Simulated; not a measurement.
# SiPbI2: what a guessed cell relaxes into, part 3 of 4

Aim: relax a trial structure of SiPbI2 and see where it ends.

DFT PBE, scalar-relativistic, plane waves, PAW. The steps go on from the part before.

### 4 Final relaxation

The end of the coarse run is made exact in the group found at a tolerance of 0.06 Å and reduced to its primitive cell.

Contents of input.yaml:

```yaml
crystal:
  lattice:
    - [3.4838289071, 0.0, 0.0]
    - [-1.7419144535, 3.017084336, 0.0]
    - [0.0, 0.0, 12.3781135114]
  atoms:
    - { symbol: Si, position: [0.0, 0.0, 0.5] }
    - { symbol: Pb, position: [0.0, 0.0, 0.0] }
    - { symbol: I, position: [0.0, 0.0, 0.2665469235] }
    - { symbol: I, position: [0.0, 0.0, 0.7334530765] }
basis:
  ecutwfc: 420
kpoints:
  mp_grid: { grid: [18, 18, 4] }
hamiltonian:
  xc: pbe
scf:
  occupations: { method: gaussian, width: 0.1 }
output:
  forces: true
  stress: true
  eigenvalues: true
  write_density: true
  write_potential: true
  elf: true
  volumetric_format: npy
relax:
  adjacent_minimum: "off"
  f_tol: 0.01
  max_steps: 80
  cell: { stress_tol: 0.05 }
```

Command:

```console
$ dft run input.yaml --threads 1 --pin off --max-ram 2560MiB --backend cpu --events-out ev --progress --plain --runs-dir out
```

The program printed:

```text
Warning: RAYON_NUM_THREADS=1 ignored (pool sized by the plan → 1); use --threads N
[... 10 set-up lines as earlier in the session ...]
Crystal: 4 atoms, lattice volume = 130.106 Å³
Basis set: ecut = 420 eV, 2531 PW (Γ), exchange–correlation on 48×48×180 points (8 copies of the dense FFT grid, shifted against one another)
Bands: 32, of which v1, the nominal top of the filled ones, is band 26 counted from 1 (25 counted from 0)
[... 1 set-up line as earlier in the session ...]
Space group: P6/mmm (ITA 191), of the structure as read, at distance tolerance 5.1e-5 Å
k-points: 111 of 1296
[... 10 set-up lines as earlier in the session ...]
SCF iter   1: F=—  HF=-27566.327114 eV  |F-HF|=—  |Δ(HF+E_count)|=         —  Δρ=3.40e-3  dr2=2.03e-1  ethr=1.77e-3  ⟨swp⟩=7.9  Hψ=16669  notcnv=0
preconditioner: auto → Kerker (q_TF=auto, 2.342 Å⁻¹)  [metal: Δε(μ)=0.009 eV  Ē_g=11.853 eV  σ=0.100 eV  W_gap=0.05  n_scr=38 (ndim 8)  ℏωp=18.4 eV  f_vac=0.000  D(μ)=2.84/eV (n_scr^D=6)]
SCF iter   2: F=—  HF=-27566.314539 eV  |F-HF|=—  |Δ(HF+E_count)|=   1.26e-2  Δρ=2.33e-3  dr2=1.04e-1  ethr=3.91e-4  ⟨swp⟩=1.1  Hψ=4451  notcnv=0  defer=8
SCF iter   3: F=—  HF=-27566.304954 eV  |F-HF|=—  |Δ(HF+E_count)|=   9.59e-3  Δρ=7.34e-4  dr2=1.51e-3  ethr=2.00e-4  ⟨swp⟩=1.2  Hψ=3434  notcnv=0  defer=8
SCF iter   4: F=—  HF=-27566.304674 eV  |F-HF|=—  |Δ(HF+E_count)|=   2.80e-4  Δρ=3.86e-4  dr2=2.14e-4  ethr=2.90e-6  ⟨swp⟩=3.0  Hψ=7148  notcnv=0  defer=12
SCF iter   5: F=—  HF=-27566.304713 eV  |F-HF|=—  |Δ(HF+E_count)|=   3.90e-5  Δρ=1.46e-4  dr2=1.98e-4  ethr=4.11e-7  ⟨swp⟩=2.6  Hψ=6516  notcnv=0  defer=12
SCF iter   6: F=—  HF=-27566.304700 eV  |F-HF|=—  |Δ(HF+E_count)|=   1.26e-5  Δρ=4.32e-5  dr2=5.27e-6  ethr=3.81e-7  ⟨swp⟩=1.7  Hψ=3580  notcnv=0  defer=12
SCF iter   7: F=—  HF=-27566.304701 eV  |F-HF|=—  |Δ(HF+E_count)|=   1.23e-6  Δρ=1.43e-5  dr2=1.18e-6  ethr=1.01e-8  ⟨swp⟩=2.1  Hψ=4887  notcnv=0  defer=12
SCF iter   8: F=—  HF=-27566.304701 eV  |F-HF|=—  |Δ(HF+E_count)|=   1.15e-7  Δρ=4.64e-6  dr2=3.70e-7  ethr=2.28e-9  ⟨swp⟩=1.7  Hψ=3675  notcnv=0  defer=12
SCF iter   9: F=-27566.304701 eV  HF=-27566.304701 eV  |F-HF|=3.80e-8  |Δ(HF+E_count)|=   2.01e-9  Δρ=2.44e-6  dr2=4.32e-8  ethr=1.92e-10  ⟨swp⟩=13.2  Hψ=26593  notcnv=0
SCF 1 converged in 9 iterations: F = -27566.304701 eV  dr2 = 4.32e-8
relax step   1: F+E_penalty+E_count = -27566.30470130 eV  Δ(F+E_penalty+E_count) = +0.000e0 eV  max|allowed force component| = 6.592e-3 eV/Å  Δτ_max = 0.0000 Å  P = +0.544 GPa  Ω = 130.106 Å³  (9 SCF iters, dr2 threshold 1.00e-7 eV, accepted)
Crystal: 4 atoms, lattice volume = 132.843 Å³
Basis set: ecut = 420 eV, 2567 PW (Γ), exchange–correlation on 48×48×180 points (8 copies of the dense FFT grid, shifted against one another)
[... 2 set-up lines as earlier in the session ...]
iter 1 solved again at ethr=1.74e-4 eV; its pass at ethr=3.10e-3 eV (dr2=9.05e-2 eV) is discarded
SCF iter   1: F=—  HF=-27566.385405 eV  |F-HF|=—  |Δ(HF+E_count)|=         —  Δρ=3.34e-3  dr2=8.92e-2  ethr=1.74e-4  ⟨swp⟩=1.6  Hψ=18902  notcnv=0
preconditioner: auto → Kerker (q_TF=auto, 2.333 Å⁻¹)  [metal: Δε(μ)=0.039 eV  Ē_g=11.879 eV  σ=0.100 eV  W_gap=0.21  n_scr=38 (ndim 8)  ℏωp=18.2 eV  f_vac=0.000  D(μ)=2.21/eV (n_scr^D=6)]
SCF iter   2: F=—  HF=-27566.374570 eV  |F-HF|=—  |Δ(HF+E_count)|=   1.08e-2  Δρ=1.64e-3  dr2=2.59e-2  ethr=1.71e-4  ⟨swp⟩=1.1  Hψ=3559  notcnv=0
SCF iter   3: F=—  HF=-27566.370256 eV  |F-HF|=—  |Δ(HF+E_count)|=   4.31e-3  Δρ=5.32e-4  dr2=1.28e-3  ethr=4.99e-5  ⟨swp⟩=1.1  Hψ=3566  notcnv=0
SCF iter   4: F=—  HF=-27566.370198 eV  |F-HF|=—  |Δ(HF+E_count)|=   5.81e-5  Δρ=2.09e-4  dr2=1.04e-4  ethr=2.46e-6  ⟨swp⟩=2.0  Hψ=4160  notcnv=0
SCF iter   5: F=—  HF=-27566.370197 eV  |F-HF|=—  |Δ(HF+E_count)|=   1.07e-6  Δρ=5.71e-5  dr2=1.76e-5  ethr=2.01e-7  ⟨swp⟩=3.0  Hψ=6543  notcnv=0
SCF iter   6: F=-27566.370200 eV  HF=-27566.370200 eV  |F-HF|=1.92e-7  |Δ(HF+E_count)|=   2.32e-6  Δρ=1.57e-5  dr2=3.98e-7  ethr=7.69e-10  ⟨swp⟩=10.9  Hψ=28291  notcnv=0
SCF 2 converged in 6 iterations: F = -27566.370200 eV  dr2 = 3.98e-7
relax step   2: F+E_penalty+E_count = -27566.37019969 eV  Δ(F+E_penalty+E_count) = -6.550e-2 eV  max|allowed force component| = 6.938e-2 eV/Å  Δτ_max = 0.0212 Å  P = +0.309 GPa  Ω = 132.843 Å³  energy of the carried Pulay correction = -3.100e-4 eV  (6 SCF iters, dr2 threshold 4.00e-7 eV, accepted)
Crystal: 4 atoms, lattice volume = 136.219 Å³
Basis set: ecut = 420 eV, 2631 PW (Γ), exchange–correlation on 48×48×180 points (8 copies of the dense FFT grid, shifted against one another)
iter 1 solved again at ethr=1.32e-4 eV; its pass at ethr=3.10e-3 eV (dr2=6.84e-2 eV) is discarded
SCF iter   1: F=—  HF=-27566.395886 eV  |F-HF|=—  |Δ(HF+E_count)|=         —  Δρ=3.29e-3  dr2=6.73e-2  ethr=1.32e-4  ⟨swp⟩=2.0  Hψ=19722  notcnv=0
preconditioner: auto → Kerker (q_TF=auto, 2.324 Å⁻¹)  [metal: Δε(μ)=0.018 eV  Ē_g=11.898 eV  σ=0.100 eV  W_gap=0.10  n_scr=38 (ndim 8)  ℏωp=18.0 eV  f_vac=0.000  D(μ)=2.66/eV (n_scr^D=6)]
SCF iter   2: F=—  HF=-27566.387660 eV  |F-HF|=—  |Δ(HF+E_count)|=   8.23e-3  Δρ=1.64e-3  dr2=1.73e-2  ethr=1.29e-4  ⟨swp⟩=1.0  Hψ=3552  notcnv=0
SCF iter   3: F=—  HF=-27566.384550 eV  |F-HF|=—  |Δ(HF+E_count)|=   3.11e-3  Δρ=5.09e-4  dr2=1.15e-3  ethr=3.32e-5  ⟨swp⟩=1.4  Hψ=3592  notcnv=0
SCF iter   4: F=—  HF=-27566.384468 eV  |F-HF|=—  |Δ(HF+E_count)|=   8.17e-5  Δρ=2.26e-4  dr2=1.78e-4  ethr=2.21e-6  ⟨swp⟩=2.0  Hψ=4339  notcnv=0
SCF iter   5: F=—  HF=-27566.384471 eV  |F-HF|=—  |Δ(HF+E_count)|=   2.39e-6  Δρ=5.89e-5  dr2=2.12e-5  ethr=3.43e-7  ⟨swp⟩=3.0  Hψ=6178  notcnv=0
SCF iter   6: F=—  HF=-27566.384473 eV  |F-HF|=—  |Δ(HF+E_count)|=   2.55e-6  Δρ=1.72e-5  dr2=2.32e-6  ethr=4.08e-8  ⟨swp⟩=1.9  Hψ=4074  notcnv=0
SCF iter   7: F=-27566.384473 eV  HF=-27566.384473 eV  |F-HF|=6.55e-8  |Δ(HF+E_count)|=   2.53e-7  Δρ=5.99e-6  dr2=2.03e-7  ethr=7.69e-10  ⟨swp⟩=12.3  Hψ=27563  notcnv=0
SCF 3 converged in 7 iterations: F = -27566.384473 eV  dr2 = 2.03e-7
  Residual-converged pass: ⟨swp⟩=1.0  Hψ=3998  notcnv=0  max |occ|·‖R‖ = 7.1e-9 eV (tolerance 1.0e-8 eV)  dr2=2.03e-7  dr2_onsite=8.96e-9  max |Δocc| = 1.5e-10
relax step   3: F+E_penalty+E_count = -27566.38447338 eV  Δ(F+E_penalty+E_count) = -1.427e-2 eV  max|allowed force component| = 1.992e-1 eV/Å  Δτ_max = 0.0548 Å  P = +0.402 GPa  Ω = 136.219 Å³  energy of the carried Pulay correction = -6.836e-4 eV  (7 SCF iters, dr2 threshold 4.00e-7 eV, accepted)
Crystal: 4 atoms, lattice volume = 137.790 Å³
Basis set: ecut = 420 eV, 2657 PW (Γ), exchange–correlation on 48×48×180 points (8 copies of the dense FFT grid, shifted against one another)
iter 1 solved again at ethr=1.61e-5 eV; its pass at ethr=3.10e-3 eV (dr2=8.39e-3 eV) is discarded
SCF iter   1: F=—  HF=-27566.394224 eV  |F-HF|=—  |Δ(HF+E_count)|=         —  Δρ=1.39e-3  dr2=8.42e-3  ethr=1.61e-5  ⟨swp⟩=1.8  Hψ=18855  notcnv=0
preconditioner: auto → Kerker (q_TF=auto, 2.319 Å⁻¹)  [metal: Δε(μ)=0.012 eV  Ē_g=11.812 eV  σ=0.100 eV  W_gap=0.07  n_scr=38 (ndim 8)  ℏωp=17.9 eV  f_vac=0.000  D(μ)=2.33/eV (n_scr^D=6)]
SCF iter   2: F=—  HF=-27566.393235 eV  |F-HF|=—  |Δ(HF+E_count)|=   9.89e-4  Δρ=7.26e-4  dr2=2.70e-3  ethr=1.61e-5  ⟨swp⟩=1.0  Hψ=3552  notcnv=0
SCF iter   3: F=—  HF=-27566.392851 eV  |F-HF|=—  |Δ(HF+E_count)|=   3.85e-4  Δρ=1.72e-4  dr2=1.63e-4  ethr=5.19e-6  ⟨swp⟩=1.1  Hψ=3568  notcnv=0
SCF iter   4: F=—  HF=-27566.392864 eV  |F-HF|=—  |Δ(HF+E_count)|=   1.34e-5  Δρ=6.31e-5  dr2=1.07e-5  ethr=3.13e-7  ⟨swp⟩=2.0  Hψ=4111  notcnv=0
SCF iter   5: F=—  HF=-27566.392866 eV  |F-HF|=—  |Δ(HF+E_count)|=   2.12e-6  Δρ=1.91e-5  dr2=1.73e-6  ethr=2.05e-8  ⟨swp⟩=2.9  Hψ=6216  notcnv=0
SCF iter   6: F=-27566.392866 eV  HF=-27566.392866 eV  |F-HF|=1.49e-8  |Δ(HF+E_count)|=   2.59e-7  Δρ=5.57e-6  dr2=1.01e-7  ethr=7.69e-10  ⟨swp⟩=12.2  Hψ=28018  notcnv=0
SCF 4 converged in 6 iterations: F = -27566.392866 eV  dr2 = 1.01e-7
relax step   4: F+E_penalty+E_count = -27566.39286638 eV  Δ(F+E_penalty+E_count) = -8.393e-3 eV  max|allowed force component| = 2.594e-2 eV/Å  Δτ_max = 0.0420 Å  P = -0.061 GPa  Ω = 137.790 Å³  energy of the carried Pulay correction = -8.531e-4 eV  (6 SCF iters, dr2 threshold 4.00e-7 eV, accepted)
Crystal: 4 atoms, lattice volume = 137.526 Å³
iter 1 solved again at ethr=4.51e-7 eV; its pass at ethr=3.10e-3 eV (dr2=2.35e-4 eV) is discarded
SCF iter   1: F=—  HF=-27566.393093 eV  |F-HF|=—  |Δ(HF+E_count)|=         —  Δρ=2.01e-4  dr2=2.35e-4  ethr=4.51e-7  ⟨swp⟩=2.5  Hψ=17770  notcnv=0
preconditioner: auto → Kerker (q_TF=auto, 2.320 Å⁻¹)  [metal: Δε(μ)=0.003 eV  Ē_g=11.816 eV  σ=0.100 eV  W_gap=0.02  n_scr=38 (ndim 8)  ℏωp=17.9 eV  f_vac=0.000  D(μ)=2.28/eV (n_scr^D=6)]
SCF iter   2: F=—  HF=-27566.393065 eV  |F-HF|=—  |Δ(HF+E_count)|=   2.81e-5  Δρ=1.00e-4  dr2=6.92e-5  ethr=4.51e-7  ⟨swp⟩=1.0  Hψ=3552  notcnv=0
SCF iter   3: F=—  HF=-27566.393069 eV  |F-HF|=—  |Δ(HF+E_count)|=   4.12e-6  Δρ=2.68e-5  dr2=3.48e-6  ethr=1.33e-7  ⟨swp⟩=1.3  Hψ=3581  notcnv=0
SCF iter   4: F=—  HF=-27566.393070 eV  |F-HF|=—  |Δ(HF+E_count)|=   1.02e-6  Δρ=1.07e-5  dr2=2.83e-7  ethr=6.70e-9  ⟨swp⟩=2.0  Hψ=4100  notcnv=0
SCF iter   5: F=-27566.393070 eV  HF=-27566.393070 eV  |F-HF|=2.05e-8  |Δ(HF+E_count)|=   2.39e-8  Δρ=2.94e-6  dr2=4.18e-8  ethr=8.09e-11  ⟨swp⟩=11.3  Hψ=26969  notcnv=0
SCF 5 converged in 5 iterations: F = -27566.393070 eV  dr2 = 4.18e-8
relax step   5: F+E_penalty+E_count = -27566.39307031 eV  Δ(F+E_penalty+E_count) = -2.039e-4 eV  max|allowed force component| = 7.426e-4 eV/Å  Δτ_max = 0.0049 Å  P = -0.007 GPa  Ω = 137.526 Å³  energy of the carried Pulay correction = -8.247e-4 eV  (5 SCF iters, dr2 threshold 4.21e-8 eV, accepted)
Basis set: ecut = 420 eV, 2657 PW (Γ), exchange–correlation on 50×50×162 points (8 copies of the dense FFT grid, shifted against one another)
Initial wavefunctions: pseudopotential atomic-orbital guess (no wavefunctions were taken with the density)
iter 1 solved again at ethr=6.27e-7 eV; its pass at ethr=3.10e-3 eV (dr2=3.26e-4 eV) is discarded
SCF iter   1: F=—  HF=-27566.381028 eV  |F-HF|=—  |Δ(HF+E_count)|=         —  Δρ=7.85e-4  dr2=2.32e-5  ethr=6.27e-7  ⟨swp⟩=3.0  Hψ=25734  notcnv=0
preconditioner: auto → Kerker (q_TF=auto, 2.320 Å⁻¹)  [metal: Δε(μ)=0.012 eV  Ē_g=11.818 eV  σ=0.100 eV  W_gap=0.07  n_scr=38 (ndim 8)  ℏωp=17.9 eV  f_vac=0.000  D(μ)=2.29/eV (n_scr^D=6)]
SCF iter   2: F=—  HF=-27566.390626 eV  |F-HF|=—  |Δ(HF+E_count)|=   9.60e-3  Δρ=3.97e-4  dr2=4.97e-6  ethr=4.46e-8  ⟨swp⟩=2.0  Hψ=4702  notcnv=0
SCF iter   3: F=—  HF=-27566.393842 eV  |F-HF|=—  |Δ(HF+E_count)|=   3.22e-3  Δρ=4.28e-5  dr2=1.29e-7  ethr=9.56e-9  ⟨swp⟩=2.0  Hψ=4728  notcnv=0
SCF iter   4: F=—  HF=-27566.393879 eV  |F-HF|=—  |Δ(HF+E_count)|=   3.71e-5  Δρ=3.52e-6  dr2=2.06e-8  ethr=2.48e-10  ⟨swp⟩=2.6  Hψ=6030  notcnv=0
SCF iter   5: F=—  HF=-27566.393879 eV  |F-HF|=—  |Δ(HF+E_count)|=   1.04e-7  Δρ=1.36e-6  dr2=5.69e-9  ethr=3.96e-11  ⟨swp⟩=2.1  Hψ=4409  notcnv=0
SCF iter   6: F=—  HF=-27566.393879 eV  |F-HF|=—  |Δ(HF+E_count)|=   2.94e-9  Δρ=2.53e-7  dr2=1.53e-10  ethr=1.09e-11  ⟨swp⟩=2.0  Hψ=4761  notcnv=0
SCF iter   7: F=—  HF=-27566.393879 eV  |F-HF|=—  |Δ(HF+E_count)|=  1.49e-10  Δρ=9.26e-8  dr2=5.81e-11  ethr=1.00e-12  ⟨swp⟩=8.2  Hψ=19079  notcnv=0
SCF iter   8: F=-27566.393879 eV  HF=-27566.393879 eV  |F-HF|=0.00e0  |Δ(HF+E_count)|=  7.28e-12  Δρ=3.39e-8  dr2=1.26e-11  ethr=1.00e-12  ⟨swp⟩=6.0  Hψ=13456  notcnv=0
SCF 6 converged in 8 iterations: F = -27566.393879 eV  dr2 = 1.26e-11
relax step   6: F+E_penalty+E_count = -27566.39387877 eV  Δ(F+E_penalty+E_count) = -8.085e-4 eV  max|allowed force component| = 6.934e-4 eV/Å  Δτ_max = 0.0000 Å  P = -0.007 GPa  Ω = 137.526 Å³  stress off target by 1.11e-2 GPa  SCF on the basis re-selected at this cell (its energy is not comparable with the rows above)  (8 SCF iters)
basis re-selected at this cell: Δ(F+E_penalty+E_count) = -8.085e-4 eV, ΔP = -0.001 GPa vs the last step (what re-selecting the basis moved, of the pressure what is left beyond the Pulay correction that the steps carried, after the strain that the cell walked since its last selection, with what the two solves' SCF thresholds leave and, on support functions, any second-order correction that the steps lacked; it is no measure of the basis error at this ecutwfc). The dense FFT grid was sized anew with the basis: this SCF ran on 25×25×81 points, the steps before it on 24×24×90, so part of this shift can come from that change (see relax.cell in the input reference). This SCF's stress stands 1.11e-2 GPa from its target on what of the cell is left free (relax.cell.stress_tol is 5.00e-2 GPa) and its largest allowed force component is 6.93e-4 eV/Å (relax.f_tol is 1.00e-2 eV/Å): within both
SCF converged after 8 iterations
Free energy (F): -27566.393879 eV
Harris-Foulkes:  -27566.393879 eV  (|F-HF|=0.00e0)
Internal energy: -27566.382446 eV  (E = F + TS)
E sigma→0 (E₀):  -27566.388162 eV
Entropy (-TS):   -0.011433 eV (-2.858 meV/atom)
Fermi energy:    6.701093 eV
--- Per-component energies (eV) ---
  E_band       = -825.127281
  E_kinetic    = 699.426171
  E_local      = -5704.420477  (includes V_loc(G=0)·N_el)
  E_nonlocal   = 192.763953
  E_hartree    = 2791.851624
  E_xc         = -528.940604
  E_vxc        = -431.945881  (∫ρ·V_xc dr)
  E_paw        = -20547.002348  (= ΣΔE_a)
  E_vpaw       = -1164.654335  (= ΣTr[D̂ρ^β])
  E_aug_tail   = 0.000081  (compensation charges beyond the density's cutoff)
  E_ewald      = -4470.060846
  E_smearing   = -0.011433  (= −TS)
  E_closure    = 0.000000  (closes the sum)
  Σ components = -27566.393879   (vs F -27566.393879, Δ=0.00e0)
--- Forces (eV/Å), atoms counted from 1 ---
  atom   1  Si    -0.00000000     0.00000000     0.00000000
  atom   2  Pb    -0.00000000    -0.00000000     0.00000000
  atom   3  I      0.00000000    -0.00000000     0.00069340
  atom   4  I      0.00000000    -0.00000000    -0.00069340
  max |Σ_I F_I| component: 2.17e-19 eV/Å
--- Stress (GPa, compression-positive) ---
       -0.005521       0.000000       0.000000
        0.000000      -0.005521       0.000000
        0.000000       0.000000      -0.011125
  P = ⅓ Tr σ = -0.0074 GPa (-0.074 kbar)
--- Band table (eV; the first three rows and the last of 111) ---
  k-point 0: bands = ["-38.1614", "-38.1613", "-38.1257", "-38.1257", "-38.1257", "-38.1257", "-38.0445", "-38.0445", "-38.0445", "-38.0445", "-10.3317", "-10.2243", "-10.2243", "-10.1670", "-10.1670", "-6.6001", "-6.4969", "-2.9073", "-0.9341", "1.7571", "4.9662", "6.6784", "7.0321", "7.0321", "7.1557", "7.1557", "10.5403", "10.5403", "11.2598", "12.7229", "12.7348", "12.7348"]
  k-point 1: bands = ["-38.1614", "-38.1613", "-38.1257", "-38.1257", "-38.1256", "-38.1256", "-38.0445", "-38.0445", "-38.0445", "-38.0445", "-10.3317", "-10.2243", "-10.2243", "-10.1670", "-10.1670", "-6.5885", "-6.5105", "-2.8733", "-1.0490", "2.0983", "4.2210", "7.0443", "7.0443", "7.1419", "7.1419", "7.5417", "10.5505", "10.5505", "10.5828", "12.7121", "12.7121", "12.7330"]
  k-point 2: bands = ["-38.1613", "-38.1613", "-38.1257", "-38.1257", "-38.1256", "-38.1256", "-38.0445", "-38.0445", "-38.0445", "-38.0445", "-10.3317", "-10.2242", "-10.2242", "-10.1670", "-10.1670", "-6.5701", "-6.5307", "-2.8369", "-1.1572", "2.6738", "3.4207", "7.0615", "7.0615", "7.1232", "7.1232", "8.5936", "9.5865", "10.5610", "10.5610", "12.6895", "12.6895", "12.7420"]
  k-point 110: bands = ["-38.1583", "-38.1583", "-38.1269", "-38.1269", "-38.1269", "-38.1269", "-38.0414", "-38.0414", "-38.0414", "-38.0414", "-10.2242", "-10.2242", "-10.2212", "-10.1459", "-10.1459", "-5.3488", "-5.2928", "-0.4104", "0.6470", "3.3829", "3.3829", "3.4524", "3.4524", "3.9723", "5.1383", "6.0575", "6.0575", "6.3680", "6.3680", "10.8497", "10.9820", "12.4744"]
--- Relaxed structure (5 steps of the walk, 5 accepted, 1 SCFs on fresh bases) ---
  F+E_penalty+E_count = -27566.39387877 eV   max|allowed force component| = 6.934e-4 eV/Å   (the final SCF, on the basis selected at the relaxed cell)
  cell:  # Å, volume = 137.5259 Å³
    - [3.6422970693293655, -3.018058942936656e-11, 0.0]
    - [-1.8211485346385452, 3.1543217901839307, 0.0]
    - [0.0, 0.0, 11.970248461756023]
  atoms:
    - { symbol: Si, position: [-1.9317047408120687e-35, -9.537718705855467e-36, 0.5] }
    - { symbol: Pb, position: [-2.4219690440266258e-36, 1.1013052099997984e-36, 0.0] }
    - { symbol: I, position: [1.5986732704590034e-36, 3.0961221942308216e-36, 0.26626235147443733] }
    - { symbol: I, position: [2.0140343181688311e-35, 5.3402913016248495e-36, 0.7337376485255629] }
```

It took 2.9 min on 1 thread of Intel Xeon Platinum 8259CL at 2.50GHz (Skylake/Cascade Lake), shared host; peak memory 0.7 GiB.

Relaxation path:

```csv
step,energy from step 1 (eV/cell),largest force component (eV/Å),pressure (GPa),volume (Å³)
1,0.0000,0.0066,0.54,130.11
2,-0.0655,0.0694,0.31,132.84
3,-0.0798,0.1992,0.40,136.22
4,-0.0882,0.0259,-0.06,137.79
5,-0.0884,0.0007,-0.01,137.53
6,-0.0892,0.0007,-0.01,137.53
```

Step 1 is the start. Step 6 repeats the geometry before it on a plane-wave basis chosen anew for that cell, so its energy need not be comparable with the rows above.

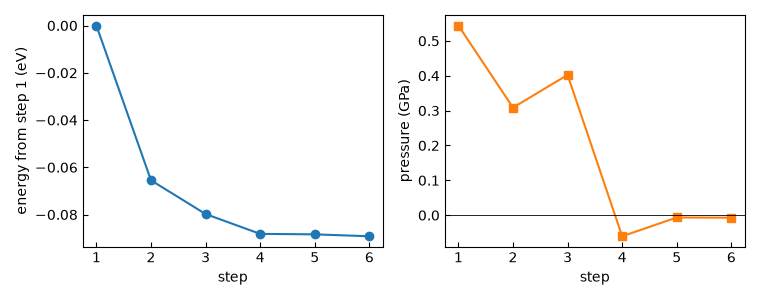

Energy and pressure along the relaxation.

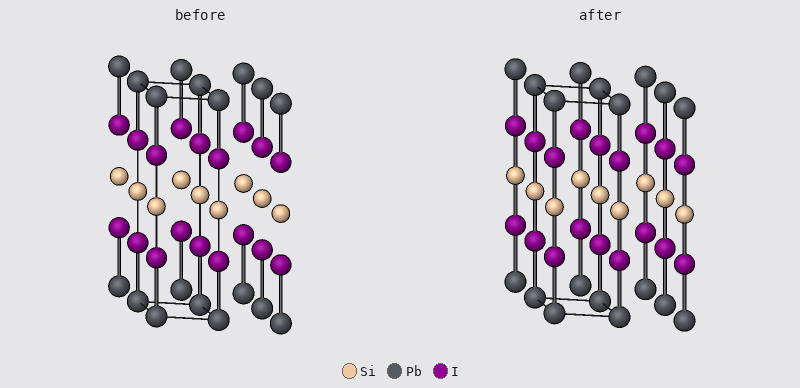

Before and after, at one scale.

|  | before | after | change |
| --- | --- | --- | --- |
| a (Å) | 3.484 | 3.642 | +4.5 % |
| b (Å) | 3.484 | 3.642 | +4.5 % |
| c (Å) | 12.378 | 11.970 | -3.3 % |
| volume (Å³/atom) | 32.53 | 34.38 | +5.7 % |
| shortest distance (Å) | 2.890 | 2.798 | -3.2 % |
| space group (0.01 Å) | P6/mmm | P6/mmm | same |

Forces and stress were held to the start's 24 operations: a distortion of lower symmetry was not tested.

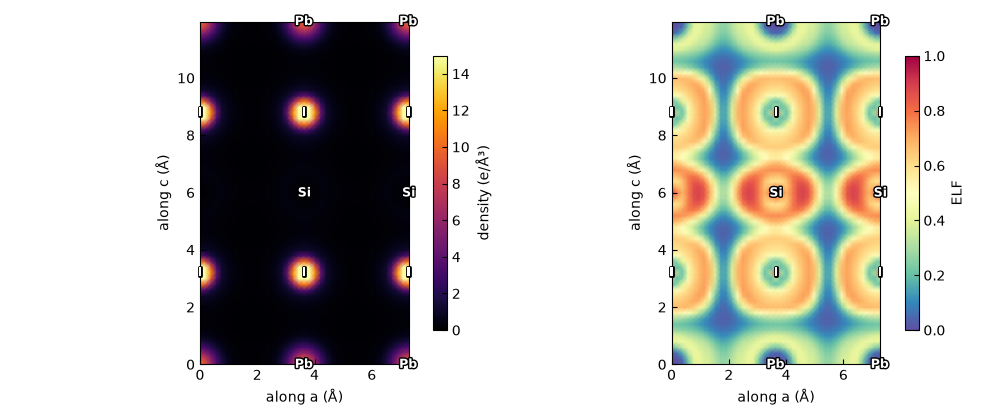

Density (left) and ELF (right) in a lattice plane of the grid's cell (edges 3.64 and 11.97 Å, at 0.000 of the third edge), which holds Si and Pb and I. Only atoms in the plane are labelled; the density scale stops at 14.98 e/Å³. Both are smooth fields of the valence electrons: close to the nuclei they are not physical.

The highest ELF values outside the cores: 0.89 beside Si, off the lines to its neighbours, 1.0 Å from Si; 0.75 in the shell around Si, 0.8 Å from Si; 0.73 beside I, off the lines to its neighbours, 1.2 Å from I.

(Continued in part 4 of 4.)
